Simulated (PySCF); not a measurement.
The calculation's input:

```
{"job": {"kind": "nmr", "xc": "PBE0", "basis": "pcSseg-1"}, "charge": 0, "multiplicity": 1}
N     -0.568873     2.307282     1.214856
C     -0.176370     1.566987     0.281652
C     -0.179504     0.081428     0.447221
C     -1.097298    -0.526924    -0.601751
C     -2.582771    -0.433133    -0.427858
C     -1.891090    -1.752852    -0.268411
C      1.211444    -0.524522     0.340788
C      2.103209    -0.187155    -0.865168
Si     2.803042     0.387836     0.786345
H     -0.556513     3.307289     1.021675
H      0.159478     1.929294    -0.699984
H     -0.581102    -0.133336     1.443053
H     -0.709559    -0.451221    -1.611116
H     -3.199070    -0.273141    -1.299828
H     -2.949169     0.058626     0.460424
H     -2.027986    -2.502110    -1.033640
H     -1.802699    -2.161656     0.726909
H      1.168041    -1.588910     0.554535
H      1.713855     0.534256    -1.569410
H      2.531171    -1.036015    -1.380987
H      3.884031    -0.382695     1.372937
H      2.737323     1.800056     1.106907
```

Run with:

```sh
OMP_NUM_THREADS=1 python probes_run.py task.json out
```

Geometry: GFN2-xTB.

Method: PBE0/pcSseg-1, SCF density, gas phase, non-relativistic (PySCF 2.14.0).

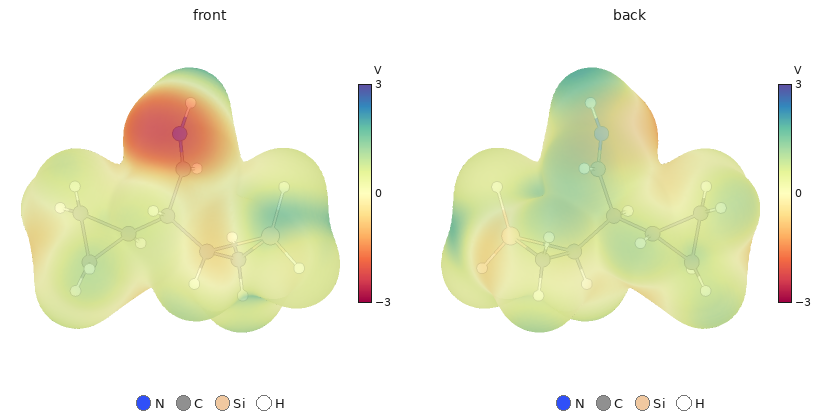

C7H13NSi. The electrostatic potential painted on the density surface at 0.004 e/bohr³, seen from the front and from behind; the colour scale runs from red (negative) to blue (positive).

### Where is the surface potential most negative and most positive?

The most negative region (about −2.3 V, or −53 kcal/mol for a unit charge) lies over N1, the most positive (about +1.8 V, or +42 kcal/mol for a unit charge) over H10. N1 is a likely acceptor of a hydrogen bond.

The PBE0/pcSseg-1 NMR shielding run behind this (22 atoms in its input) needed 95 s on one thread of Arm Neoverse N1, with a peak memory of 1 GiB. The host was shared with other jobs.
